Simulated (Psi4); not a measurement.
**C3H7Cl (1-chloropropane): MP3/6-31G(d) (spherical functions)**

What is the energy change on altering one bond length of C3H7Cl (1-chloropropane) at MP3/6-31G* (spherical functions)? 

The calculation is run with Psi4 1.11.

2 further runs of the same task are left out: 1 that didn't finish, 1 set aside as unsound or not needed.

### 1 The molecule

C3H7Cl: 11 atoms, total charge 0, spin state singlet. As SMILES, `CCCCl`. The coordinates come from a PBE0-D4/def2-TZVP relaxation. This is one conformer, not always the lowest.

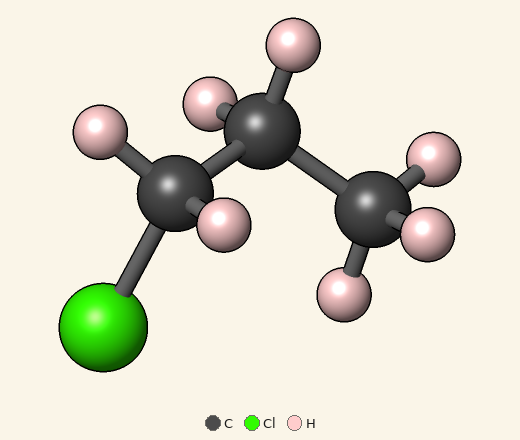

The structure, seen from a chosen angle (carbon dark grey, chlorine green, hydrogen pink).

### 2 A single-point energy at MP3/6-31G(d) (spherical functions)

job.py reads:

```python
import psi4

psi4.set_memory('1600 MB')
psi4.set_num_threads(1)
psi4.set_output_file('output.dat', False)

geom = psi4.geometry("""
0 1
C
C 1 1.517307
C 2 1.511415 1 113.96846
Cl 3 1.789729 2 112.21251 1 -64.72474
H 1 1.091392 2 110.99165 3 61.10374
H 1 1.091651 5 108.0186 2 -121.8458
H 1 1.09362 5 107.83681 6 -116.28149
H 2 1.094 3 108.95899 4 59.07326
H 2 1.096773 8 106.53416 3 -114.79865
H 3 1.089194 2 111.57483 8 -59.80275
H 3 1.090758 10 108.92529 2 123.58477
symmetry c1
no_reorient
no_com
""")

options = {'basis': '6-31G*', 'puream': True, 'e_convergence': 1e-09, 'd_convergence': 1e-08, 'scf_type': 'pk', 'num_frozen_docc': 8, 'mp_type': 'conv'}
psi4.set_options(options)

e = psi4.energy("mp3")
print(f'mp3 energy: {e:.10f} Eh')
```

Command:

```
$ python job.py
```

output.dat, cut to the lines that bear on the results:

```text
[...]
  Running in c1 symmetry.
[...]
  Nuclear repulsion =  163.291938555033170
[...]
  Multiplicity = 1
[...]
  Nalpha       = 21
  Nbeta        = 21
[...]
    Number of basis functions: 74
[...]
   @RHF iter   1:  -577.08847490914479   -5.12479e-01   4.39365e-03 ADIIS/DIIS
[...]
   @RHF iter  11:  -577.16312936065174   -2.27374e-12   6.17155e-09 DIIS
[...]
    Orbital Energies [Eh]
    ---------------------
    Doubly Occupied:
       1A   -104.797988     2A    -11.288241     3A    -11.236131
       4A    -11.216655     5A    -10.537699     6A     -8.006191
       7A     -8.002999     8A     -8.002945     9A     -1.142398
      10A     -1.040788    11A     -0.921366    12A     -0.807729
      13A     -0.649574    14A     -0.636812    15A     -0.587249
      16A     -0.544393    17A     -0.516587    18A     -0.503552
      19A     -0.484217    20A     -0.428220    21A     -0.426798
[...]
  @RHF Final Energy:  -577.16312936065174
   => Energetics <=
    Nuclear Repulsion Energy =            163.2919385550331697
    One-Electron Energy =               -1117.3530709991700860
    Two-Electron Energy =                 376.8980030834850936
    Total Energy =                       -577.1631293606517374
[...]
 Multipole Moments:
 ------------------------------------------------------------------------------------
     Multipole            Electronic (a.u.)      Nuclear  (a.u.)        Total (a.u.)
 ------------------------------------------------------------------------------------
 L = 1.  Multiply by 2.5417464519 to convert [e a0] to [Debye]
 Dipole X            :         -5.2348732            5.9641685            0.7292953
 Dipole Y            :         -6.5815607            7.1307798            0.5492191
 Dipole Z            :          2.7958718           -2.6746573            0.1212144
 Magnitude           :                                                    0.9209811
[...]
	SCS-MP2 Total Energy (a.u.)        :  -577.67812367113140
	SOS-MP2 Total Energy (a.u.)        :  -577.67594953402465
[...]
	SOS-PI-MP2 Total Energy (a.u.)     :  -577.71539723966873
[...]
	MP2 Total Energy (a.u.)            :  -577.68247194534501
[...]
	SCS-MP3 Total Energy (a.u.)        :  -577.68905306274814
[...]
	MP3 Total Energy (a.u.)            :  -577.72618951181221
[...]
```

The script printed:

```text
mp3 energy: -577.7261895118 Eh
```

Wall time 6.9 s (1 thread of Intel Xeon Platinum 8259CL at 2.50GHz (Skylake/Cascade Lake), shared host); peak memory 0.4 GiB.

### 3 The distorted shape, same level

input.json reads:

```json
{
 "schema_name": "qcschema_input",
 "schema_version": 1,
 "molecule": {
  "schema_name": "qcschema_molecule",
  "schema_version": 2,
  "symbols": ["C", "C", "C", "Cl", "H", "H", "H", "H", "H", "H", "H"],
  "geometry": [-2.0041566, 2.70903011, -0.34204799, -0.72840249, 0.34536068, 0.66139658, 1.36824864, -0.63975355, -1.00931028, 0.22401947, -1.68212648, -4.01643146, -2.88174541, 2.3537616, -2.17432644, -3.47171791, 3.36155254, 0.95260338, -0.64185304, 4.24481054, -0.57977553, -2.11886298, -1.15697159, 0.95052468, 0.11668303, 0.73143172, 2.51408408, 2.78073199, -3.07496235, 0.25832556, 2.77193721, 0.81779221, -1.40161743],
  "molecular_charge": 0,
  "molecular_multiplicity": 1,
  "fix_symmetry": "c1",
  "fix_com": true,
  "fix_orientation": true
 },
 "driver": "energy",
 "model": {
  "method": "mp3",
  "basis": "6-31G*"
 },
 "keywords": {
  "reference": "rhf",
  "puream": true,
  "e_convergence": 1e-09,
  "d_convergence": 1e-08,
  "scf_type": "pk",
  "num_frozen_docc": 8,
  "mp_type": "conv"
 }
}
```

Command:

```
$ psi4 --qcschema input.json -n 1 --memory 1600MB
```

stdout, cut to the lines that bear on the results:

```text
[...]
  Running in c1 symmetry.
[...]
  Nuclear repulsion =  161.242577694208592
[...]
  Multiplicity = 1
[...]
  Nalpha       = 21
  Nbeta        = 21
[...]
    Number of basis functions: 74
[...]
   @RHF iter   1:  -576.99424087557099   -6.95306e-01   4.48776e-03 ADIIS/DIIS
[...]
   @RHF iter  12:  -577.07638188348062   -7.95808e-13   3.77150e-09 DIIS
[...]
    Orbital Energies [Eh]
    ---------------------
    Doubly Occupied:
       1A   -104.807557     2A    -11.339179     3A    -11.242412
       4A    -11.222967     5A    -10.546902     6A     -8.015388
       7A     -8.012114     8A     -8.012076     9A     -1.142930
      10A     -1.046989    11A     -0.911606    12A     -0.799541
      13A     -0.646912    14A     -0.607310    15A     -0.580210
      16A     -0.548265    17A     -0.513959    18A     -0.492458
      19A     -0.484303    20A     -0.435415    21A     -0.396609
[...]
  @RHF Final Energy:  -577.07638188348062
   => Energetics <=
    Nuclear Repulsion Energy =            161.2425776942085918
    One-Electron Energy =               -1113.0277176410502307
    Two-Electron Energy =                 374.7087580633609605
    Total Energy =                       -577.0763818834806216
[...]
 Multipole Moments:
 ------------------------------------------------------------------------------------
     Multipole            Electronic (a.u.)      Nuclear  (a.u.)        Total (a.u.)
 ------------------------------------------------------------------------------------
 L = 1.  Multiply by 2.5417464519 to convert [e a0] to [Debye]
 Dipole X            :          7.8384504           -7.8223588            0.0160916
 Dipole Y            :          7.3400288           -6.8309121            0.5091168
 Dipole Z            :         72.5847766          -71.8992867            0.6854899
 Magnitude           :                                                    0.8540230
[...]
	SCS-MP2 Total Energy (a.u.)        :  -577.60289310064957
	SOS-MP2 Total Energy (a.u.)        :  -577.60125629442473
[...]
	SOS-PI-MP2 Total Energy (a.u.)     :  -577.64163124911272
[...]
	MP2 Total Energy (a.u.)            :  -577.60616671309890
[...]
	SCS-MP3 Total Energy (a.u.)        :  -577.61396614324667
[...]
	MP3 Total Energy (a.u.)            :  -577.65045888348720
[...]
```

The result, in JSON:

```text
{
 "driver": "energy",
 "model": {
  "method": "mp3",
  "basis": "6-31G*"
 },
 "success": true,
 "return_result": -577.6504588834872,
 "properties": {
  "calcinfo_nbasis": 74,
  "calcinfo_nmo": 74,
  "calcinfo_nalpha": 21,
  "calcinfo_nbeta": 21,
  "calcinfo_natom": 11,
  "nuclear_repulsion_energy": 161.2425776942086,
  "return_energy": -577.6504588834872,
  "scf_one_electron_energy": -1113.0277176410502,
  "scf_two_electron_energy": 374.70875806336096,
  "scf_dipole_moment": [0.01609162738780423, 0.5091167524715603, 0.6854899116812874],
  "scf_total_energy": -577.0763818834806,
  "scf_iterations": 12,
  "mp2_same_spin_correlation_energy": -0.12603528273816317,
  "mp2_opposite_spin_correlation_energy": -0.4037495468801025,
  "mp2_singles_energy": 0.0,
  "mp2_doubles_energy": -0.5297848296182657,
  "mp2_correlation_energy": -0.5297848296182792,
  "mp2_total_energy": -577.6061667130989
 }
}
```

It took 7.2 s on 1 thread of Intel Xeon Platinum 8259CL at 2.50GHz (Skylake/Cascade Lake), shared host; peak memory 0.4 GiB.

### 4 Results

Level: MP3/6-31G* (spherical functions), 8 core orbitals frozen.

| quantity | value |
| --- | --- |
| first shape: total energy | -577.72619 Eh |
| first shape: HOMO energy (Hartree–Fock orbitals) | -11.61 eV |
| first shape: LUMO energy (Hartree–Fock orbitals) | 5.50 eV |
| first shape: HOMO–LUMO gap (Hartree–Fock orbitals) | 17.12 eV |
| first shape: correlation energy (8 core orbitals frozen) | -563.1 mEh |
| distorted shape: total energy | -577.65046 Eh |
| distorted shape: HOMO energy (Hartree–Fock orbitals) | -10.79 eV |
| distorted shape: LUMO energy (Hartree–Fock orbitals) | 3.59 eV |
| distorted shape: HOMO–LUMO gap (Hartree–Fock orbitals) | 14.38 eV |
| distorted shape: correlation energy (8 core orbitals frozen) | -574.1 mEh |
| energy change with the C3–H10 bond stretched from 1.089 to 1.634 Å | 2.061 eV |

**Reading.** With the C3–H10 bond stretched from 1.089 to 1.634 Å the energy rises by 2.06 eV (48 kcal/mol). The first shape isn't relaxed at this level, so the change isn't measured from a minimum.
